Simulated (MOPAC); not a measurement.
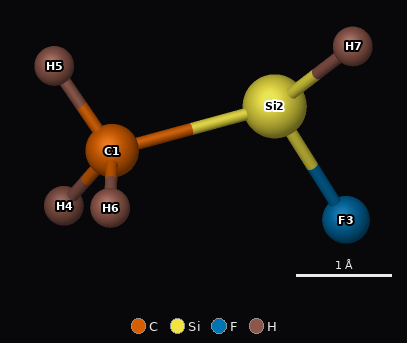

Figure 1. The starting structure (ball-and-stick view, seen at a tilt; atoms are numbered from 1 in the order of the input). Bond lengths as drawn: C–H 1.10 Å, C–Si 1.84 Å, F–Si 1.59 Å and H–Si 1.49 Å.

# Geometry relaxation, with input and output: CH$_{4}$FSi (charge +1)

System: CH$_{4}$FSi, charge +1.
Method: PM3, closed shell (MOPAC 23.2.5).

The geometry was optimised with PM3.

The input (run.mop)
```
DISP CHARGE=1 GNORM=0.05 CYCLES=300 PM3 THREADS=1 AUX(PRECISION=6)
CH4FSi charge 1

C -0.644487 1 0.397791 1 -0.303781 1
Si 0.913180 1 -0.548417 1 -0.022081 1
F 0.658817 1 -1.878896 1 0.803317 1
H -1.477990 1 -0.263436 1 -0.565444 1
H -0.526097 1 1.112161 1 -1.127000 1
H -0.954936 1 0.973624 1 0.576591 1
H 2.047703 1 0.258894 1 0.518076 1
```

Command:
```bash
mopac run.mop
```

The program's output
```
MOPAC v23.2.5
PM3 CALCULATION RESULTS

 *  PM3        - The PM3 Hamiltonian to be used
 *
 *
 *
 *                 CHARGE ON SYSTEM = +1
 *
 *
 *
 *  THREADS=1  - MULTI-THREADING NOT USED
 *  CYCLES=    - DO A MAXIMUM OF 300 STEPS
 *  GNORM      - EXIT WHEN GRADIENT NORM DROPS BELOW 0.050
 *  AUX        - OUTPUT AUXILIARY INFORMATION
 *  DISP       - PRINT DISPERSION AND HYDROGEN BOND ENERGIES
DISP CHARGE=1 GNORM=0.05 CYCLES=300 PM3 THREADS=1 AUX(PRECISION=6)
 CH4FSi charge 1

   ATOM   CHEMICAL          X               Y               Z
  NUMBER   SYMBOL      (ANGSTROMS)     (ANGSTROMS)     (ANGSTROMS)

     1       C         -0.64448700  *   0.39779100  *  -0.30378100  *
     2      Si          0.91318000  *  -0.54841700  *  -0.02208100  *
     3       F          0.65881700  *  -1.87889600  *   0.80331700  *
     4       H         -1.47799000  *  -0.26343600  *  -0.56544400  *
     5       H         -0.52609700  *   1.11216100  *  -1.12700000  *
     6       H         -0.95493600  *   0.97362400  *   0.57659100  *
     7       H          2.04770300  *   0.25889400  *   0.51807600  *

          CARTESIAN COORDINATES

    NO.       ATOM           X           Y           Z

     1         C         -0.6445      0.3978     -0.3038
     2        Si          0.9132     -0.5484     -0.0221
     3         F          0.6588     -1.8789      0.8033
     4         H         -1.4780     -0.2634     -0.5654
     5         H         -0.5261      1.1122     -1.1270
     6         H         -0.9549      0.9736      0.5766
     7         H          2.0477      0.2589      0.5181

           Empirical Formula: C H4 Si F  =     7 atoms

      MOLECULAR POINT GROUP   :   C1

      RHF CALCULATION, NO. OF DOUBLY OCCUPIED LEVELS = 9

          Geometry optimization using EF

          DIAGONAL MATRIX USED AS START HESSIAN
```

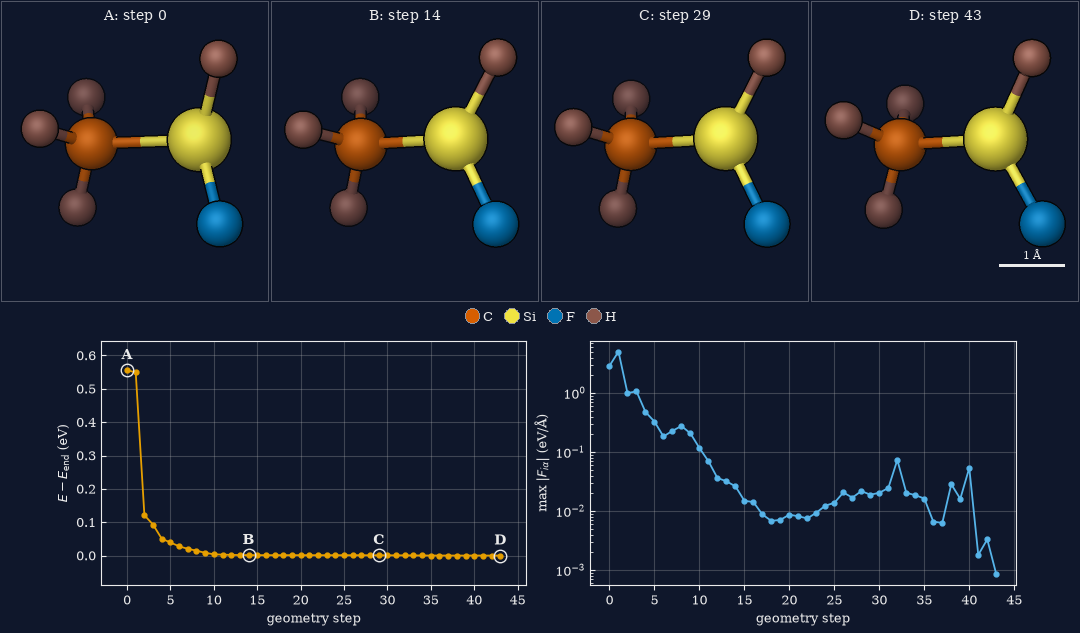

Figure 2. Frames of the relaxation (ball-and-stick view, seen at a tilt) above the curves, on which the letters mark them (steps are counted from 0).

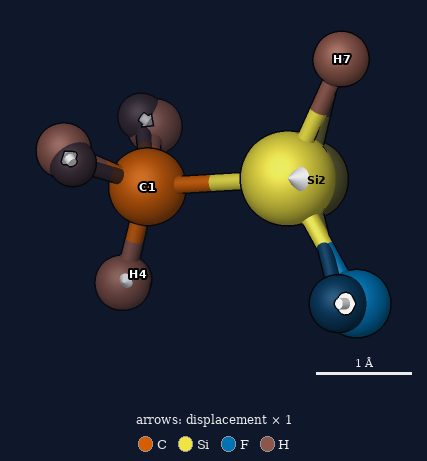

Figure 3. Start (faint) and end (solid) with the displacements as white arrows, at true length (ball-and-stick view, seen at a tilt). The two geometries are laid on each other by the best rigid fit. Si2 moves most after the best rigid fit: 0.34 Å. Largest moves by element: Si 0.34 Å, F 0.32 Å, H 0.21 Å, C 0.04 Å. Among the contacts that change: C1–Si2 1.844 → 1.783 Å, Si2–F3 1.586 → 1.540 Å, Si2–H7 1.494 → 1.476 Å, C1–H6 1.097 → 1.106 Å. Among the angles that change: C1–Si2–H7 114.8° → 124.0°, C1–Si2–F3 112.0° → 117.8°, F3–Si2–H7 112.8° → 118.2°. Over 43 geometry steps the energy falls by 0.556 eV. Largest force component: 2.9 eV/Å at the start, 0.00086 eV/Å at the end. (Atoms are counted from 1 in the order of the input.)

```
 CYCLE:     1 TIME:   0.008 TIME LEFT:  2.00D  GRAD.:    93.282 HEAT:  102.9143
 CYCLE:     2 TIME:   0.000 TIME LEFT:  2.00D  GRAD.:   172.149 HEAT:  102.7583
 CYCLE:     3 TIME:   0.000 TIME LEFT:  2.00D  GRAD.:    44.476 HEAT:  92.88461
 CYCLE:     4 TIME:   0.000 TIME LEFT:  2.00D  GRAD.:    44.525 HEAT:  92.23365
 CYCLE:     5 TIME:   0.000 TIME LEFT:  2.00D  GRAD.:    24.648 HEAT:  91.25688
 CYCLE:     6 TIME:   0.008 TIME LEFT:  2.00D  GRAD.:    15.876 HEAT:  91.00094
 CYCLE:     7 TIME:   0.000 TIME LEFT:  2.00D  GRAD.:     9.663 HEAT:  90.73246
 CYCLE:     8 TIME:   0.000 TIME LEFT:  2.00D  GRAD.:     8.916 HEAT:  90.56299
 CYCLE:     9 TIME:   0.000 TIME LEFT:  2.00D  GRAD.:    10.888 HEAT:  90.43157
 CYCLE:    10 TIME:   0.000 TIME LEFT:  2.00D  GRAD.:     7.539 HEAT:  90.28597
 CYCLE:    11 TIME:   0.000 TIME LEFT:  2.00D  GRAD.:     5.254 HEAT:  90.18428
 CYCLE:    12 TIME:   0.000 TIME LEFT:  2.00D  GRAD.:     3.089 HEAT:  90.15853
 CYCLE:    13 TIME:   0.000 TIME LEFT:  2.00D  GRAD.:     1.858 HEAT:  90.14154
 CYCLE:    14 TIME:   0.008 TIME LEFT:  2.00D  GRAD.:     1.329 HEAT:  90.13041
 CYCLE:    15 TIME:   0.000 TIME LEFT:  2.00D  GRAD.:     1.025 HEAT:  90.12582
 CYCLE:    16 TIME:   0.000 TIME LEFT:  2.00D  GRAD.:     0.833 HEAT:  90.12390
 CYCLE:    17 TIME:   0.000 TIME LEFT:  2.00D  GRAD.:     0.628 HEAT:  90.12277
 CYCLE:    18 TIME:   0.000 TIME LEFT:  2.00D  GRAD.:     0.398 HEAT:  90.12210
 CYCLE:    19 TIME:   0.000 TIME LEFT:  2.00D  GRAD.:     0.301 HEAT:  90.12180
 CYCLE:    20 TIME:   0.000 TIME LEFT:  2.00D  GRAD.:     0.317 HEAT:  90.12162
 CYCLE:    21 TIME:   0.000 TIME LEFT:  2.00D  GRAD.:     0.355 HEAT:  90.12144
 CYCLE:    22 TIME:   0.008 TIME LEFT:  2.00D  GRAD.:     0.382 HEAT:  90.12118
 CYCLE:    23 TIME:   0.000 TIME LEFT:  2.00D  GRAD.:     0.382 HEAT:  90.12082
 CYCLE:    24 TIME:   0.000 TIME LEFT:  2.00D  GRAD.:     0.392 HEAT:  90.12036
 CYCLE:    25 TIME:   0.000 TIME LEFT:  2.00D  GRAD.:     0.460 HEAT:  90.11983
 CYCLE:    26 TIME:   0.000 TIME LEFT:  2.00D  GRAD.:     0.563 HEAT:  90.11923
 CYCLE:    27 TIME:   0.000 TIME LEFT:  2.00D  GRAD.:     1.001 HEAT:  90.11858
 CYCLE:    28 TIME:   0.000 TIME LEFT:  2.00D  GRAD.:     0.730 HEAT:  90.11777
 CYCLE:    29 TIME:   0.008 TIME LEFT:  2.00D  GRAD.:     0.830 HEAT:  90.11625
 CYCLE:    30 TIME:   0.000 TIME LEFT:  2.00D  GRAD.:     0.672 HEAT:  90.11564
 CYCLE:    31 TIME:   0.000 TIME LEFT:  2.00D  GRAD.:     0.838 HEAT:  90.11375
 CYCLE:    32 TIME:   0.000 TIME LEFT:  2.00D  GRAD.:     1.142 HEAT:  90.11138
 CYCLE:    33 TIME:   0.000 TIME LEFT:  2.00D  GRAD.:     3.994 HEAT:  90.11070
 CYCLE:    34 TIME:   0.000 TIME LEFT:  2.00D  GRAD.:     1.006 HEAT:  90.10435
 CYCLE:    35 TIME:   0.000 TIME LEFT:  2.00D  GRAD.:     0.918 HEAT:  90.10064
 CYCLE:    36 TIME:   0.008 TIME LEFT:  2.00D  GRAD.:     0.891 HEAT:  90.09972
 CYCLE:    37 TIME:   0.000 TIME LEFT:  2.00D  GRAD.:     0.364 HEAT:  90.09854
 CYCLE:    38 TIME:   0.000 TIME LEFT:  2.00D  GRAD.:     0.357 HEAT:  90.09775
 CYCLE:    39 TIME:   0.000 TIME LEFT:  2.00D  GRAD.:     1.296 HEAT:  90.09673
 CYCLE:    40 TIME:   0.000 TIME LEFT:  2.00D  GRAD.:     0.797 HEAT:  90.09601
 CYCLE:    41 TIME:   0.000 TIME LEFT:  2.00D  GRAD.:     2.420 HEAT:  90.09937
 CYCLE:    42 TIME:   0.000 TIME LEFT:  2.00D  GRAD.:     0.077 HEAT:  90.09567
 CYCLE:    43 TIME:   0.008 TIME LEFT:  2.00D  GRAD.:     0.130 HEAT:  90.09587
 CYCLE:    44 TIME:   0.000 TIME LEFT:  2.00D  GRAD.:     0.033 HEAT:  90.09570

     GRADIENT =  0.03262 IS LESS THAN CUTOFF =  0.05000

 -------------------------------------------------------------------------------
 DISP CHARGE=1 GNORM=0.05 CYCLES=300 PM3 THREADS=1 AUX(PRECISION=6)
 CH4FSi charge 1

     GEOMETRY OPTIMISED USING EIGENVECTOR FOLLOWING (EF).
     SCF FIELD WAS ACHIEVED

                              PM3 CALCULATION

          FINAL HEAT OF FORMATION =         90.09570 KCAL/MOL =     376.96042 KJ/MOL

          TOTAL ENERGY            =     -15840.03585 KCAL/MOL = ELECTRONIC ENERGY + CORE-CORE REPULSION
          ENERGY OF ATOMS         =      15930.13155 KCAL/MOL
                              SUM =         90.09570 KCAL/MOL
          DISPERSION ENERGY       =          0.00000 KCAL/MOL
                              SUM =         90.09570 KCAL/MOL = FINAL HEAT OF FORMATION

          TOTAL ENERGY            =       -686.88897 EV
          ELECTRONIC ENERGY       =      -1438.19485 EV
          CORE-CORE REPULSION     =        751.30588 EV
          COSMO AREA              =         98.04 SQUARE ANGSTROMS
          COSMO VOLUME            =         85.03 CUBIC ANGSTROMS

          GRADIENT NORM           =          0.03262          =       0.01233 PER ATOM
          IONIZATION POTENTIAL    =         16.528326 EV
          HOMO LUMO ENERGIES (EV) =        -16.528 -6.756
          NO. OF FILLED LEVELS    =          9
          MOLECULAR WEIGHT        =         63.1265         POINT GROUP:  Cs

          MOLECULAR DIMENSIONS (Angstroms)

            Atom       Atom       Distance
            H     7    H     4     3.78769
            F     3    H     5     3.38144
            H     6    H     5     1.68120

          SCF CALCULATIONS        =         48

          WALL-CLOCK TIME         =      0.062 SECONDS
          COMPUTATION TIME        =      0.061 SECONDS

   ATOM   CHEMICAL          X               Y               Z
  NUMBER   SYMBOL      (ANGSTROMS)     (ANGSTROMS)     (ANGSTROMS)

     1       C         -0.63775767  *   0.38132324  *  -0.31701663  *
     2      Si          0.83693164  *  -0.46303453  *   0.22186737  *
     3       F          0.71238358  *  -1.94721671  *   0.61403611  *
     4       H         -1.53539709  *  -0.24999079  *  -0.36899911  *
     5       H         -0.50921738  *   0.83343198  *  -1.31684005  *
     6       H         -0.88549938  *   1.22688096  *   0.35086076  *
     7       H          2.16549621  *   0.17367605  *   0.31692751  *

                             CARTESIAN COORDINATES

   1    C       -0.637757672     0.381323235    -0.317016631
   2   Si        0.836931641    -0.463034527     0.221867369
   3    F        0.712383582    -1.947216714     0.614036114
   4    H       -1.535397094    -0.249990791    -0.368999109
   5    H       -0.509217377     0.833431978    -1.316840047
   6    H       -0.885499381     1.226880965     0.350860763
   7    H        2.165496208     0.173676048     0.316927512

           Empirical Formula: C H4 Si F  =     7 atoms

      MOLECULAR POINT GROUP   :   Cs

                  EIGENVALUES
 -34.16174 -27.21640 -22.16682 -21.78355 -21.51315 -19.17959 -18.54149 -17.72689
 -16.52833  -6.75613  -4.97974  -3.20066  -2.57459  -0.67612  -0.50048  -0.30136

              NET ATOMIC CHARGES AND DIPOLE CONTRIBUTIONS

  ATOM NO.   TYPE          CHARGE      No. of ELECS.   s-Pop       p-Pop
    1          C          -0.382841        4.3828     1.16660     3.21624
    2         Si           1.354883        2.6451     0.96732     1.67780
    3          F          -0.200288        7.2003     1.58303     5.61726
    4          H           0.101082        0.8989     0.89892
    5          H           0.113040        0.8870     0.88696
    6          H           0.113998        0.8860     0.88600
    7          H          -0.099874        1.0999     1.09987
 DIPOLE           X         Y         Z       TOTAL
 POINT-CHG.     1.212     2.382    -0.412     2.704
 HYBRID        -0.452    -0.050    -0.071     0.460
 SUM            0.760     2.332    -0.482     2.499

          ATOMIC ORBITAL ELECTRON POPULATIONS

     Atom    s        px        py        pz
    1  C   1.16660   1.07965   1.08078   1.05581
    2 Si   0.96732   0.77167   0.63123   0.27490
    3  F   1.58303   1.96034   1.78962   1.86731
    4  H   0.89892
    5  H   0.88696
    6  H   0.88600
    7  H   1.09987

 *                    *
 * JOB ENDED NORMALLY *
 *                    *

 TOTAL JOB TIME:             0.06 SECONDS

 == MOPAC DONE ==
```

Trajectory as extended XYZ (Å, eV, eV/Å), 15 of the 44 frames kept, from step=0 to step=43
```
7
Properties=species:S:1:pos:R:3:forces:R:3 step=0 energy=4.46279
C    -0.6445    0.3978   -0.3038    0.6487  -0.8333  -1.0831
Si    0.9132   -0.5484   -0.0221   -1.3602   0.0108   2.8992
F     0.6588   -1.8789    0.8033    0.4280   0.9125  -1.3793
H    -1.4780   -0.2634   -0.5654   -0.1469   0.0449   0.0077
H    -0.5261    1.1122   -1.1270   -0.1193   0.1500  -0.0212
H    -0.9549    0.9736    0.5766    0.2184   0.0050   0.2924
H     2.0477    0.2589    0.5181    0.3315  -0.2899  -0.7156
7
Properties=species:S:1:pos:R:3:forces:R:3 step=3 energy=3.99963
C    -0.6079    0.3841   -0.3501   -0.5939  -1.0671   0.3708
Si    0.8553   -0.4994    0.1258   -0.3935  -0.1311   0.4270
F     0.6840   -1.9138    0.7306    0.1081   0.2176  -0.2738
H    -1.4938   -0.2597   -0.5367    0.2647   0.1370  -0.2029
H    -0.5304    1.0958   -1.1520    0.1592   0.4268  -0.7362
H    -0.9111    0.9714    0.5248   -0.0892   0.4094   0.5015
H     2.0938    0.2135    0.2609    0.5446   0.0074  -0.0864
7
Properties=species:S:1:pos:R:3:forces:R:3 step=6 energy=3.93453
C    -0.6225    0.3756   -0.3445    0.0114   0.1443   0.0767
Si    0.8414   -0.4904    0.1587    0.0530   0.0822   0.0437
F     0.6938   -1.9200    0.7141    0.0560   0.0344  -0.0772
H    -1.4873   -0.2511   -0.5733   -0.1838  -0.1172  -0.0239
H    -0.5167    1.0803   -1.1860    0.1092  -0.0802   0.0461
H    -0.8989    1.0034    0.5300   -0.1566   0.0600  -0.0502
H     2.1427    0.1971    0.2053    0.1108  -0.1236  -0.0153
7
Properties=species:S:1:pos:R:3:forces:R:3 step=9 energy=3.91517
C    -0.6386    0.3741   -0.3342    0.1710   0.0456  -0.0218
Si    0.8421   -0.4759    0.1828    0.0134   0.0025  -0.1039
F     0.6994   -1.9207    0.6923    0.0010  -0.0583   0.0196
H    -1.5004   -0.2656   -0.5697    0.0277   0.0304   0.0723
H    -0.4876    1.0424   -1.1975    0.0111  -0.0523  -0.0368
H    -0.9312    1.0465    0.4930   -0.2068   0.0454   0.0616
H     2.1865    0.1381    0.1818   -0.0173  -0.0134   0.0090
7
Properties=species:S:1:pos:R:3:forces:R:3 step=12 energy=3.90891
C    -0.6363    0.3794   -0.3281    0.0223   0.0103   0.0106
Si    0.8430   -0.4738    0.1836    0.0209  -0.0228   0.0068
F     0.7006   -1.9227    0.6861   -0.0158  -0.0150  -0.0083
H    -1.4979   -0.2671   -0.5477    0.0308  -0.0169   0.0039
H    -0.4807    1.0199   -1.2114   -0.0084  -0.0023   0.0021
H    -0.9655    1.0627    0.4785   -0.0305   0.0364  -0.0023
H     2.1936    0.1258    0.1902   -0.0193   0.0103  -0.0127
7
Properties=species:S:1:pos:R:3:forces:R:3 step=15 energy=3.90814
C    -0.6350    0.3817   -0.3246   -0.0103   0.0001   0.0019
Si    0.8442   -0.4735    0.1879   -0.0141   0.0113  -0.0049
F     0.6995   -1.9253    0.6820   -0.0050   0.0060  -0.0068
H    -1.4912   -0.2730   -0.5417    0.0123  -0.0140   0.0053
H    -0.4803    1.0120   -1.2156    0.0089  -0.0026   0.0019
H    -0.9782    1.0759    0.4673    0.0149   0.0003   0.0003
H     2.1932    0.1279    0.1824   -0.0067  -0.0011   0.0023
7
Properties=species:S:1:pos:R:3:forces:R:3 step=18 energy=3.90805
C    -0.6348    0.3813   -0.3241    0.0032   0.0008  -0.0002
Si    0.8439   -0.4727    0.1881    0.0024   0.0010   0.0032
F     0.6986   -1.9249    0.6808   -0.0036   0.0006  -0.0045
H    -1.4885   -0.2772   -0.5386   -0.0020   0.0033  -0.0002
H    -0.4791    1.0101   -1.2162   -0.0045  -0.0068  -0.0010
H    -0.9765    1.0776    0.4664    0.0029  -0.0014   0.0003
H     2.1924    0.1278    0.1832    0.0017   0.0026   0.0024
7
Properties=species:S:1:pos:R:3:forces:R:3 step=22 energy=3.90801
C    -0.6343    0.3805   -0.3236   -0.0020  -0.0016  -0.0014
Si    0.8448   -0.4716    0.1892    0.0019  -0.0017  -0.0003
F     0.6968   -1.9246    0.6782    0.0054  -0.0067   0.0008
H    -1.4888   -0.2784   -0.5333   -0.0053  -0.0036   0.0007
H    -0.4806    1.0033   -1.2199   -0.0029   0.0062  -0.0001
H    -0.9740    1.0797    0.4650    0.0027   0.0075  -0.0038
H     2.1931    0.1296    0.1865    0.0001  -0.0002   0.0041
7
Properties=species:S:1:pos:R:3:forces:R:3 step=25 energy=3.90794
C    -0.6346    0.3797   -0.3233   -0.0013   0.0030  -0.0008
Si    0.8461   -0.4705    0.1907   -0.0112  -0.0019   0.0027
F     0.6956   -1.9254    0.6741    0.0138   0.0006  -0.0020
H    -1.4913   -0.2803   -0.5218    0.0062   0.0058  -0.0005
H    -0.4847    0.9944   -1.2261   -0.0013  -0.0042  -0.0008
H    -0.9694    1.0884    0.4589    0.0046   0.0014  -0.0002
H     2.1947    0.1321    0.1964   -0.0108  -0.0047   0.0017
7
Properties=species:S:1:pos:R:3:forces:R:3 step=28 energy=3.90781
C    -0.6348    0.3807   -0.3233    0.0007  -0.0045  -0.0003
Si    0.8442   -0.4689    0.1955    0.0093  -0.0043  -0.0018
F     0.6987   -1.9289    0.6645   -0.0026  -0.0038  -0.0018
H    -1.4962   -0.2792   -0.4959   -0.0218  -0.0033   0.0021
H    -0.4951    0.9706   -1.2444    0.0204  -0.0025   0.0035
H    -0.9540    1.1119    0.4440   -0.0022   0.0061   0.0015
H     2.1916    0.1340    0.2201   -0.0036   0.0122  -0.0033
7
Properties=species:S:1:pos:R:3:forces:R:3 step=31 energy=3.90760
C    -0.6354    0.3794   -0.3218   -0.0187   0.0047   0.0108
Si    0.8451   -0.4672    0.2000   -0.0246  -0.0013  -0.0069
F     0.6984   -1.9312    0.6557    0.0123  -0.0076   0.0030
H    -1.5042   -0.2772   -0.4750    0.0168   0.0129   0.0038
H    -0.4950    0.9479   -1.2566    0.0075  -0.0031   0.0047
H    -0.9456    1.1306    0.4306    0.0114  -0.0111  -0.0153
H     2.1896    0.1417    0.2337   -0.0046   0.0055  -0.0001
7
Properties=species:S:1:pos:R:3:forces:R:3 step=34 energy=3.90713
C    -0.6371    0.3816   -0.3200   -0.0097   0.0133   0.0049
Si    0.8378   -0.4669    0.2109    0.0007   0.0008   0.0020
F     0.7101   -1.9418    0.6358   -0.0083   0.0009  -0.0046
H    -1.5244   -0.2586   -0.4219    0.0062   0.0067   0.0011
H    -0.4976    0.8918   -1.2896   -0.0040  -0.0095   0.0143
H    -0.9106    1.1847    0.3913    0.0039  -0.0170  -0.0186
H     2.1709    0.1621    0.2759    0.0111   0.0047   0.0008
7
Properties=species:S:1:pos:R:3:forces:R:3 step=37 energy=3.90701
C    -0.6373    0.3808   -0.3184    0.0009   0.0047  -0.0063
Si    0.8384   -0.4648    0.2153    0.0043   0.0001   0.0022
F     0.7093   -1.9434    0.6269    0.0027   0.0021  -0.0017
H    -1.5278   -0.2575   -0.4011    0.0020   0.0029   0.0001
H    -0.5021    0.8687   -1.3002   -0.0032  -0.0042   0.0062
H    -0.9019    1.2003    0.3758   -0.0009  -0.0013  -0.0014
H     2.1712    0.1670    0.2913   -0.0059  -0.0044   0.0008
7
Properties=species:S:1:pos:R:3:forces:R:3 step=40 energy=3.90708
C    -0.6376    0.3813   -0.3178    0.0253  -0.0342   0.0149
Si    0.8375   -0.4642    0.2187   -0.0020   0.0058  -0.0008
F     0.7115   -1.9454    0.6204   -0.0020  -0.0100   0.0010
H    -1.5319   -0.2515   -0.3850   -0.0289  -0.0308  -0.0003
H    -0.5060    0.8502   -1.3075    0.0112   0.0227  -0.0538
H    -0.8933    1.2131    0.3619   -0.0085   0.0440   0.0385
H     2.1673    0.1702    0.3045    0.0048   0.0027   0.0007
7
Properties=species:S:1:pos:R:3:forces:R:3 step=43 energy=3.90692
C    -0.6378    0.3813   -0.3170   -0.0002  -0.0001   0.0004
Si    0.8369   -0.4630    0.2219   -0.0001   0.0001   0.0005
F     0.7124   -1.9472    0.6140    0.0000  -0.0004  -0.0009
H    -1.5354   -0.2500   -0.3690   -0.0001   0.0000   0.0002
H    -0.5092    0.8334   -1.3168    0.0002  -0.0001  -0.0003
H    -0.8855    1.2269    0.3509    0.0002   0.0001  -0.0003
H     2.1655    0.1737    0.3169    0.0001   0.0003   0.0003
```

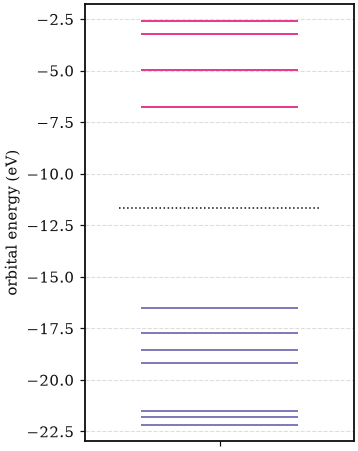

Figure 4. Orbital energies near the frontier; the dotted line parts filled from empty levels, and levels within 0.02 eV of each other stand side by side. Highest filled −16.53 eV, lowest empty −6.76 eV, 9.77 eV apart.

Results in brief

- outcome: converged
- total energy: −25.242704 hartree
- dispersion energy: 0.000000 hartree
- heat of formation: 90.10 kcal/mol
- basis functions: 16
- largest force: 0.001 eV/Å
- HOMO: −16.53 eV
- LUMO: −6.76 eV
- hardware: 1 thread of Arm Neoverse N1, 98 GiB of memory available, shared host
- peak memory: 0.085 GiB

MOPAC's energies along a path are heats of formation.
